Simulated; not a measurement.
Nudged elastic band, with input and output: BH₃F

BH₃F, multiplicity 2, computed with UKS B3LYP/def2-SVP.

It belongs to a series of runs on one base structure; here: band between the two ends. Figures and captions count atoms from 1; the log counts them from 0 in places.

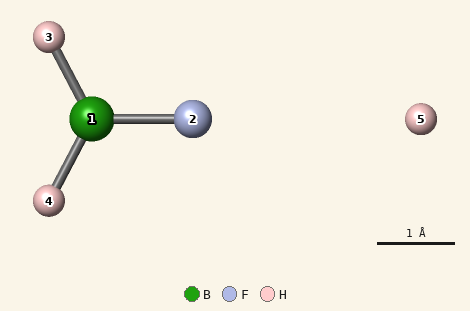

Figure 1. The input geometry (ball-and-stick view, seen on its broad side; atoms are numbered from 1 in the order of the input).

**Input file**
```yaml
crystal:
  periodic: [false, false, false]
  atoms:
    - { symbol: B, position_ang: [0.0, -0.000437, -0.266158] }
    - { symbol: F, position_ang: [0.0, -0.012907, 1.052924] }
    - { symbol: H, position_ang: [1.068351, 0.00396, -0.828456] }
    - { symbol: H, position_ang: [-1.068351, 0.00396, -0.828456] }
    - { symbol: H, position_ang: [0.0, 0.005424, 4.040146] }
magnetization:
  spin_polarized: true
  initial_magnetization: 1
basis:
  gaussian: { orbitals: def2-SVP }
hamiltonian:
  xc: b3lyp
neb:
  order_check: false
  images: 5
  f_tol: 0.05
  max_iterations: 60
  final_atoms:
    - { symbol: B, position_ang: [-1.13e-06, -0.3105863, 0.06602433] }
    - { symbol: F, position_ang: [-7.13e-06, 0.63664541, 1.7140296] }
    - { symbol: H, position_ang: [1.08940385, -0.05656451, -0.36591905] }
    - { symbol: H, position_ang: [-1.0894012, -0.05656464, -0.36593141] }
    - { symbol: H, position_ang: [5.6e-06, -0.21292996, 2.12179653] }
  initial_path:
    images:
      - { positions_ang: [[0.0, -0.000437, -0.266158], [0.0, -0.012907, 1.052924], [1.068351, 0.00396, -0.828456], [-1.068351, 0.00396, -0.828456], [0.0, 0.005424, 4.040146]] }
      - { positions_ang: [[0.0, -0.00011654, -0.17743859], [0.0, -0.00886272, 1.22528256], [1.055734, 0.00297883, -0.75063719], [-1.055734, 0.00297883, -0.75063719], [0.0, 0.00302159, 3.62343042]] }
      - { positions_ang: [[0.0, 0.00020392, -0.08871919], [0.0, -0.00481844, 1.39764112], [1.043117, 0.00199767, -0.67281839], [-1.043117, 0.00199767, -0.67281839], [0.0, 0.00061919, 3.20671484]] }
      - { positions_ang: [[0.0, 0.00052438, 2.2e-07], [0.0, -0.00077416, 1.56999968], [1.0305, 0.0010165, -0.59499958], [-1.0305, 0.0010165, -0.59499958], [0.0, -0.00178322, 2.78999926]] }
      - { positions_ang: [[-3.8e-07, -0.10317918, 0.02200825], [-2.38e-06, 0.21169903, 1.61800965], [1.05013462, -0.01817717, -0.5186394], [-1.05013373, -0.01817721, -0.51864352], [1.87e-06, -0.07216547, 2.56726502]] }
      - { positions_ang: [[-7.5e-07, -0.20688274, 0.04401629], [-4.75e-06, 0.42417222, 1.66601963], [1.06976924, -0.03737084, -0.44227923], [-1.06976747, -0.03737093, -0.44228747], [3.73e-06, -0.14254771, 2.34453078]] }
      - { positions_ang: [[-1.13e-06, -0.3105863, 0.06602433], [-7.13e-06, 0.63664541, 1.7140296], [1.08940385, -0.05656451, -0.36591905], [-1.0894012, -0.05656464, -0.36593141], [5.6e-06, -0.21292996, 2.12179653]] }
```

Hardware: 1 thread of Arm Neoverse V1, 24 GiB of memory available, shared host.

Launched with:
```bash
dft run input.yaml --threads 1 --pin off --max-ram 2048MiB --backend cpu --events-out ev --progress --plain --runs-dir out
```

**What the program printed**
```
Engine: dft, aarch64-unknown-linux-gnu
Functional definition: B3LYP
  parameter a0 = 0.2
  parameter ax = 0.72
  parameter ac = 0.81
  exchange = (1 - a0 - ax)*slater_x + ax*b88_x + a0*exact_x
  correlation = (1 - ac)*vwn_rpa_c + ac*lyp_c
465 factors; integrals over basis functions are off by at most 4.0e-4 eV
mean field evaluation 1: about -3436.8003 eV, gradient 1.6e1 eV
mean field evaluation 2: about -3436.1898 eV, gradient 2.3e1 eV
mean field evaluation 4: about -3437.6989 eV, gradient 3.9e-1 eV
mean field evaluation 8: about -3437.7198 eV, gradient 1.6e-2 eV
mean field evaluation 16: about -3437.7198 eV, gradient 2.1e-5 eV
mean field -3437.71979322 eV, -126.3338722306 hartree, gradient 2.1e-5 eV, S^2 0.750004; 0 other end points of the search recorded, 0 dependent functions left out
the calculation of the forces begins
reference -3437.72003380 eV, -126.3338810718 hartree; 9, 8 occupied and 34, 35 virtual orbitals, 465 factors
467 factors; integrals over basis functions are off by at most 1.4e-3 eV
mean field evaluation 32: about -3436.3938 eV, gradient 9.4e-6 eV
mean field -3436.39384027 eV, -126.2851443585 hartree, gradient 9.4e-6 eV, S^2 0.751548; 0 other end points of the search recorded, 0 dependent functions left out
[... from here on the field's lines of each further geometry are left out, up to the last ...]
NEB iter   1: max|band force component| = 6.029e0 eV/Å  barrier→ = 2.2099 eV  barrier← = 0.8840 eV  Δτ_max = 0.1908 Å  (328 SCF iters)
NEB iter   2: max|band force component| = 5.506e0 eV/Å  barrier→ = 2.2902 eV  barrier← = 0.9642 eV  Δτ_max = 0.2000 Å  (162 SCF iters)
NEB iter   3: max|band force component| = 6.720e0 eV/Å  barrier→ = 1.9023 eV  barrier← = 0.5764 eV  Δτ_max = 0.0993 Å  (151 SCF iters)
NEB iter   4: max|band force component| = 1.362e0 eV/Å  barrier→ = 1.6930 eV  barrier← = 0.3671 eV  Δτ_max = 0.1920 Å  (141 SCF iters)
NEB iter   5: max|band force component| = 1.001e0 eV/Å  barrier→ = 1.6801 eV  barrier← = 0.3541 eV  Δτ_max = 0.2000 Å  (140 SCF iters)
NEB iter   6: max|band force component| = 7.981e-1 eV/Å  barrier→ = 1.5627 eV  barrier← = 0.2367 eV  Δτ_max = 0.2000 Å  (146 SCF iters)
NEB iter   7: max|band force component| = 1.254e0 eV/Å  barrier→ = 1.5930 eV  barrier← = 0.2671 eV  Δτ_max = 0.1003 Å  (136 SCF iters)
NEB iter   8: max|band force component| = 7.384e-1 eV/Å  barrier→ = 1.4813 eV  barrier← = 0.1554 eV  Δτ_max = 0.1003 Å  (139 SCF iters)
NEB iter   9: max|band force component| = 1.970e0 eV/Å  barrier→ = 1.5250 eV  barrier← = 0.1990 eV  Δτ_max = 0.0507 Å  (139 SCF iters)
NEB iter  10: max|band force component| = 5.511e-1 eV/Å  barrier→ = 1.5646 eV  barrier← = 0.2386 eV  Δτ_max = 0.0993 Å  (142 SCF iters)
NEB iter  11: max|band force component| = 6.433e-1 eV/Å  barrier→ = 1.6399 eV  barrier← = 0.3140 eV  CI = image 5  Δτ_max = 0.1014 Å  (135 SCF iters)
NEB iter  12: max|band force component| = 7.008e-1 eV/Å  barrier→ = 1.6028 eV  barrier← = 0.2768 eV  CI = image 5  Δτ_max = 0.0500 Å  (141 SCF iters)
NEB iter  13: max|band force component| = 3.012e-1 eV/Å  barrier→ = 1.6000 eV  barrier← = 0.2740 eV  CI = image 5  Δτ_max = 0.0757 Å  (140 SCF iters)
NEB iter  14: max|band force component| = 2.229e-1 eV/Å  barrier→ = 1.5846 eV  barrier← = 0.2586 eV  CI = image 5  Δτ_max = 0.0998 Å  (136 SCF iters)
NEB iter  15: max|band force component| = 1.752e-1 eV/Å  barrier→ = 1.5682 eV  barrier← = 0.2423 eV  CI = image 5  Δτ_max = 0.0664 Å  (130 SCF iters)
NEB iter  16: max|band force component| = 1.457e-1 eV/Å  barrier→ = 1.5621 eV  barrier← = 0.2362 eV  CI = image 5  Δτ_max = 0.1001 Å  (135 SCF iters)
NEB iter  17: max|band force component| = 1.537e0 eV/Å  barrier→ = 1.5617 eV  barrier← = 0.2357 eV  CI = image 5  Δτ_max = 0.0501 Å  (139 SCF iters)
NEB iter  18: max|band force component| = 5.181e-1 eV/Å  barrier→ = 1.5617 eV  barrier← = 0.2357 eV  CI = image 5  Δτ_max = 0.0992 Å  (135 SCF iters)
NEB iter  19: max|band force component| = 3.287e0 eV/Å  barrier→ = 1.5617 eV  barrier← = 0.2357 eV  CI = image 5  Δτ_max = 0.0509 Å  (131 SCF iters)
NEB iter  20: max|band force component| = 5.463e-1 eV/Å  barrier→ = 1.5617 eV  barrier← = 0.2357 eV  CI = image 5  Δτ_max = 0.1009 Å  (124 SCF iters)
NEB iter  21: max|band force component| = 1.185e-1 eV/Å  barrier→ = 1.5617 eV  barrier← = 0.2357 eV  CI = image 5  Δτ_max = 0.2000 Å  (124 SCF iters)
NEB iter  22: max|band force component| = 3.137e-1 eV/Å  barrier→ = 1.5617 eV  barrier← = 0.2357 eV  CI = image 5  Δτ_max = 0.1014 Å  (122 SCF iters)
NEB iter  23: max|band force component| = 2.555e-1 eV/Å  barrier→ = 1.5617 eV  barrier← = 0.2357 eV  CI = image 5  Δτ_max = 0.0988 Å  (118 SCF iters)
NEB iter  24: max|band force component| = 1.888e0 eV/Å  barrier→ = 1.5617 eV  barrier← = 0.2357 eV  CI = image 5  Δτ_max = 0.0507 Å  (127 SCF iters)
NEB iter  25: max|band force component| = 9.060e-1 eV/Å  barrier→ = 1.5617 eV  barrier← = 0.2357 eV  CI = image 5  Δτ_max = 0.1007 Å  (131 SCF iters)
NEB iter  26: max|band force component| = 1.433e-1 eV/Å  barrier→ = 1.5617 eV  barrier← = 0.2357 eV  CI = image 5  Δτ_max = 0.1616 Å  (120 SCF iters)
NEB iter  27: max|band force component| = 1.363e-1 eV/Å  barrier→ = 1.5617 eV  barrier← = 0.2357 eV  CI = image 5  Δτ_max = 0.1043 Å  (125 SCF iters)
NEB iter  28: max|band force component| = 7.878e-2 eV/Å  barrier→ = 1.5617 eV  barrier← = 0.2357 eV  CI = image 5  Δτ_max = 0.0750 Å  (119 SCF iters)
the calculation of the forces begins
reference -3436.33070117 eV, -126.2828240394 hartree; 9, 8 occupied and 34, 35 virtual orbitals, 467 factors
467 factors; integrals over basis functions are off by at most 1.4e-3 eV
mean field evaluation 1184: about -3436.1058 eV, gradient 3.0e0 eV
mean field -3436.15810987 eV, -126.2764814261 hartree, gradient 1.3e-5 eV, S^2 0.754139; 1 other end points of the search recorded, 0 dependent functions left out
the calculation of the forces begins
reference -3436.15829258 eV, -126.2764881406 hartree; 9, 8 occupied and 34, 35 virtual orbitals, 467 factors
NEB iter  29: max|band force component| = 3.948e-2 eV/Å  barrier→ = 1.5617 eV  barrier← = 0.2357 eV  CI = image 5  Δτ_max = 0.0000 Å  (253 SCF iters)
```

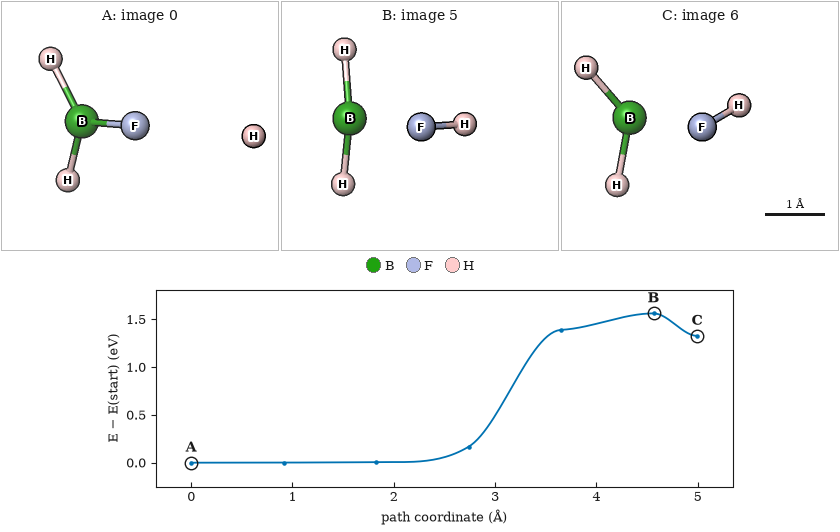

Figure 2. Images of the last band (counted from 0; ball-and-stick, seen at a tilt) above the energy along the path; the line is a cubic interpolation that uses the forces. The highest image is number 5, 1.562 eV above the start and 0.236 eV above the end (the climbing image); the end lies 1.326 eV above the start. The path is 4.99 Å long. The band converged in 29 iterations.

```
Total energy: -3436.15829258 eV, -126.2764881406 hartree
Atom 0 at     0.000020     0.012971    -0.043024 Å, force     0.000007     0.000174     0.000277 eV/Å
Atom 1 at    -0.000094     0.603116     1.682304 Å, force     0.000009     0.000008    -0.000174 eV/Å
Atom 2 at     1.153200    -0.178488    -0.260997 Å, force     0.000004    -0.000058    -0.000077 eV/Å
Atom 3 at    -1.153126    -0.178491    -0.261166 Å, force    -0.000005    -0.000065    -0.000064 eV/Å
Atom 4 at    -0.000000    -0.259108     2.052883 Å, force    -0.000014    -0.000059     0.000037 eV/Å
Dipole moment:     0.000009    -0.197244     0.578984 e Å
this run last wrote the band of iteration 29 to [file]
```

**The last band as extended XYZ (Å, eV, eV/Å)**
```
5
Properties=species:S:1:pos:R:3:forces:R:3 image=0 energy=-3437.71979
B     0.0000   -0.0004   -0.2662    0.0000  -0.0085   0.0068
F     0.0000   -0.0129    1.0529    0.0000   0.0025  -0.0022
H     1.0684    0.0040   -0.8285   -0.0057   0.0030  -0.0029
H    -1.0684    0.0040   -0.8285    0.0057   0.0030  -0.0029
H     0.0000    0.0054    4.0401    0.0000   0.0000   0.0013
5
Properties=species:S:1:pos:R:3:forces:R:3 image=1 energy=-3437.71872
B    -0.0047    0.0579   -0.1877   -0.0053   0.0089   0.0138
F    -0.0264    0.6878    0.9714    0.0014  -0.0061  -0.0127
H     1.0713   -0.2249   -0.6549    0.0098  -0.0013  -0.0041
H    -1.0626   -0.1969   -0.7096   -0.0057  -0.0009  -0.0033
H     0.0224   -0.3239    3.7508   -0.0001  -0.0006   0.0063
5
Properties=species:S:1:pos:R:3:forces:R:3 image=2 energy=-3437.71314
B    -0.0999    0.0821   -0.1014    0.0162  -0.0385  -0.0285
F    -0.3863    0.7537    0.9958   -0.0261   0.0376   0.0253
H     0.9892   -0.4339   -0.1742   -0.0030   0.0003  -0.0216
H    -0.9447    0.0208   -0.9620    0.0086   0.0062   0.0024
H     0.4417   -0.4227    3.4118    0.0043  -0.0055   0.0224
5
Properties=species:S:1:pos:R:3:forces:R:3 image=3 energy=-3437.55277
B    -0.1267    0.0653    0.0749   -0.2153  -0.1903   0.1432
F    -0.5902    0.4163    1.2658   -0.1069   0.1682  -0.3830
H     0.9889   -0.3928    0.0048   -0.0256   0.1168  -0.0043
H    -0.8957    0.1763   -0.8419    0.0427   0.0679  -0.1780
H     0.6236   -0.2651    2.6665    0.3052  -0.1627   0.4221
5
Properties=species:S:1:pos:R:3:forces:R:3 image=4 energy=-3436.33052
B    -0.0019    0.2877   -0.0985   -0.0038   0.0308  -0.0021
F    -0.3823    0.1497    1.7587   -0.0361  -0.0355   0.0042
H     1.0164   -0.3611   -0.0984   -0.0140  -0.0265   0.0115
H    -1.0753   -0.0247   -0.5354    0.0038   0.0030  -0.0262
H     0.4431   -0.0516    2.1437    0.0502   0.0282   0.0125
5
Properties=species:S:1:pos:R:3:forces:R:3 image=5 energy=-3436.15811
B     0.0000    0.0130   -0.0430    0.0000   0.0002   0.0003
F    -0.0001    0.6031    1.6823    0.0000   0.0000  -0.0002
H     1.1532   -0.1785   -0.2610    0.0000  -0.0001  -0.0001
H    -1.1531   -0.1785   -0.2612    0.0000  -0.0001  -0.0001
H     0.0000   -0.2591    2.0529    0.0000  -0.0001   0.0000
5
Properties=species:S:1:pos:R:3:forces:R:3 image=6 energy=-3436.39384
B     0.0000   -0.3106    0.0660    0.0000  -0.0187   0.0118
F     0.0000    0.6366    1.7140    0.0000   0.0140  -0.0067
H     1.0894   -0.0566   -0.3659    0.0081   0.0084  -0.0072
H    -1.0894   -0.0566   -0.3659   -0.0081   0.0084  -0.0072
H     0.0000   -0.2129    2.1218    0.0000  -0.0122   0.0094
```

**Results in brief**

```tsv
quantity	value
outcome	converged
highest image above the start	1.562 eV
highest image above the end	0.236 eV
wall time	2.7 min
peak memory	0.098 GiB
```

**Notes**

Whether the highest image is a saddle point, and of what order, was not checked.
